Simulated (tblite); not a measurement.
# B2H6S2 ((H2B-mu-SH)2) at IPEA1-xTB

What is the vertical singlet–triplet gap of B2H6S2 ((H2B-mu-SH)2) at IPEA1-xTB? The job is set up through an ASE script.

The results are computed with tblite 0.8.0.

16 further runs of the same task are left out: 16 set aside as unsound or not needed.

### Step 1. Starting point

B2H6S2 has 10 atoms, charge 0, and is taken as a singlet. The coordinates come from a GFN2-xTB relaxation.

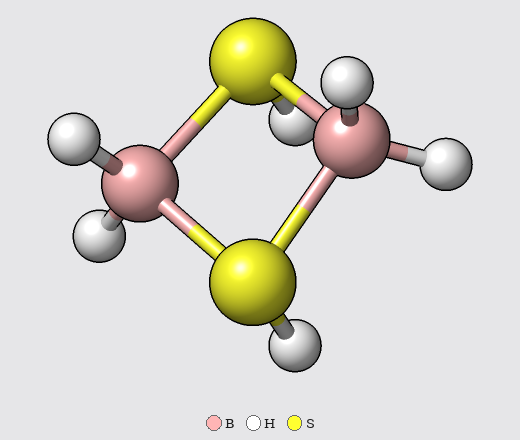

The structure, seen from a chosen angle (boron pink, hydrogen white, sulfur yellow).

### Step 2. Energy and forces at IPEA1-xTB

run.py

```python
# IPEA1-xTB energy and gradient with ASE
import json
import numpy as np
from ase import Atom, Atoms
from tblite.ase import TBLite
from ase.units import kJ, mol as mol_
from ase.units import Debye

system = Atoms([
    Atom("B", (1.244940, 0.088590, 0.390930)),
    Atom("H", (1.527180, 0.316590, 1.508260)),
    Atom("H", (2.118420, -0.061450, -0.379170)),
    Atom("S", (-0.016340, 1.466710, -0.216370)),
    Atom("B", (-1.292350, 0.031970, 0.202610)),
    Atom("H", (-2.035280, -0.153740, -0.687370)),
    Atom("H", (-1.744630, 0.244020, 1.265920)),
    Atom("S", (0.004190, -1.435370, 0.372250)),
    Atom("H", (0.086460, 1.236390, -1.529660)),
    Atom("H", (0.107410, -1.733710, -0.927390)),
])
start = system.get_positions()

system.calc = TBLite(
    method="IPEA1-xTB",
    charge=0,
    multiplicity=1,
    accuracy=0.1,
    spin_polarization=1.0,
    verbosity=0,
)
print(f"E: {system.get_potential_energy() / (kJ / mol_):.6f} kJ/mol")
print(f"Dipole: {np.linalg.norm(system.get_dipole_moment()) / Debye:.4f} D")
print("Charges:", np.round(system.get_charges(), 4))
print("Forces (eV/angstrom):")
for a, F in zip(system, system.get_forces()):
    print(f"{a.symbol:<2} {F[0]:11.6f} {F[1]:11.6f} {F[2]:11.6f}")
json.dump(dict(energy=system.get_potential_energy(), forces=system.get_forces().tolist(), dipole=system.get_dipole_moment().tolist(), charges=system.get_charges().tolist(),
               symbols=system.get_chemical_symbols(), start=start.tolist(), final=system.positions.tolist()), open("results.json", "w"))
```

Launch:

```console
$ python run.py
```

What it wrote:

```text
E: -37302.857263 kJ/mol
Dipole: 3.5489 D
Charges: [-0.096  -0.0253 -0.0289  0.0086 -0.0959 -0.0287 -0.0252  0.0083  0.1416
  0.1415]
Forces (eV/angstrom):
B    -0.402028    0.003254    0.079624
H     0.126756    0.078060    0.372595
H     0.478605   -0.074503   -0.383031
S     0.066581   -1.083741   -0.687455
B     0.400709    0.028187    0.139835
H    -0.412832   -0.093556   -0.446648
H    -0.187406    0.070263    0.345807
S     0.059504    0.739736   -1.061604
H    -0.065630    0.247104    0.802101
H    -0.064260    0.085196    0.838777
```

Wall time 0.29 s (1 thread of Intel Xeon at 2.50GHz (Skylake/Cascade Lake), shared host).

### Step 3. The triplet, same level

geom.xyz

```xyz
10

B      1.244940     0.088590     0.390930
H      1.527180     0.316590     1.508260
H      2.118420    -0.061450    -0.379170
S     -0.016340     1.466710    -0.216370
B     -1.292350     0.031970     0.202610
H     -2.035280    -0.153740    -0.687370
H     -1.744630     0.244020     1.265920
S      0.004190    -1.435370     0.372250
H      0.086460     1.236390    -1.529660
H      0.107410    -1.733710    -0.927390
```

script.py

```python
"""IPEA1-xTB energy and gradient with ASE"""
import json
import numpy as np
from ase.io import read
from tblite.ase import TBLite
from ase.units import Hartree
from ase.units import Debye

mol = read("geom.xyz")
start = mol.get_positions()

mol.calc = TBLite(
    method="IPEA1-xTB",
    charge=0,
    multiplicity=3,
    accuracy=0.1,
    spin_polarization=1.0,
)
print(f"E: {mol.get_potential_energy() / Hartree:.6f} Eh")
print(f"Dipole: {np.linalg.norm(mol.get_dipole_moment()) / Debye:.4f} D")
print("Charges:", np.round(mol.get_charges(), 4))
print("Forces (eV/angstrom):")
for a, F in zip(mol, mol.get_forces()):
    print(f"{a.symbol:<2} {F[0]:11.6f} {F[1]:11.6f} {F[2]:11.6f}")
json.dump(dict(energy=mol.get_potential_energy(), forces=mol.get_forces().tolist(), dipole=mol.get_dipole_moment().tolist(), charges=mol.get_charges().tolist(),
               symbols=mol.get_chemical_symbols(), start=start.tolist(), final=mol.positions.tolist()), open("results.json", "w"))
```

Launch:

```console
$ python script.py
```

What it wrote:

```text
------------------------------------------------------------
  cycle        total energy    energy error   density error
------------------------------------------------------------
      1     -13.99564763931  -1.4133750E+01   3.1984810E-01
      2     -14.00836080345  -1.2713164E-02   1.8333258E-01
      3     -14.00648161164   1.8791918E-03   3.2778643E-02
      4     -14.00920928409  -2.7276725E-03   1.3624265E-02
      5     -14.01007916154  -8.6987745E-04   2.8713673E-03
      6     -14.01009311735  -1.3955813E-05   1.8698929E-03
      7     -14.01009949669  -6.3793446E-06   4.6612688E-04
      8     -14.01009983752  -3.4082267E-07   2.5736697E-04
      9     -14.01010016938  -3.3186316E-07   9.5996664E-05
     10     -14.01010018254  -1.3164165E-08   2.1171925E-05
     11     -14.01010018171   8.2869178E-10   1.1974004E-05
     12     -14.01010018342  -1.7092603E-09   3.8559681E-06
     13     -14.01010018344  -1.8854251E-11   2.3723423E-06
     14     -14.01010018345  -1.1352697E-11   1.4592895E-07
------------------------------------------------------------

 total:                                   0.033 sec
E: -14.010100 Eh
Dipole: 3.9936 D
Charges: [-0.1416 -0.0462 -0.027   0.0724 -0.1416 -0.0271 -0.0461  0.0724  0.1424
  0.1424]
Forces (eV/angstrom):
B    -0.293327    0.097060    0.472803
H     0.171320    0.144185    0.703808
H     0.580650   -0.160631   -0.800640
S     0.092776   -0.221731   -1.193128
B     0.227775    0.093560    0.513003
H    -0.449552   -0.178553   -0.875306
H    -0.282318    0.135235    0.666941
S     0.089241   -0.254611   -1.190872
H    -0.068856    0.317934    0.820416
H    -0.067707    0.027551    0.882976
```

Wall time 1.6 s (1 thread of Intel Xeon at 2.50GHz (Skylake/Cascade Lake), shared host).

### Step 4. Results

Level: IPEA1-xTB.

| quantity | value |
| --- | --- |
| singlet: total energy | -14.20791 Eh |
| singlet: dipole moment | 3.55 D |
| singlet: largest force on an atom | 1.295 eV/Å |
| triplet: total energy | -14.01010 Eh |
| triplet: dipole moment | 3.99 D |
| triplet: largest force on an atom | 1.221 eV/Å |
| vertical energy of the triplet above the singlet | 5.383 eV |

In words: At this shape the triplet lies 5.38 eV (124 kcal/mol) above the singlet. The largest force (singlet) is 1.30 eV/Å: the shape isn't a stationary point for this species at this level.
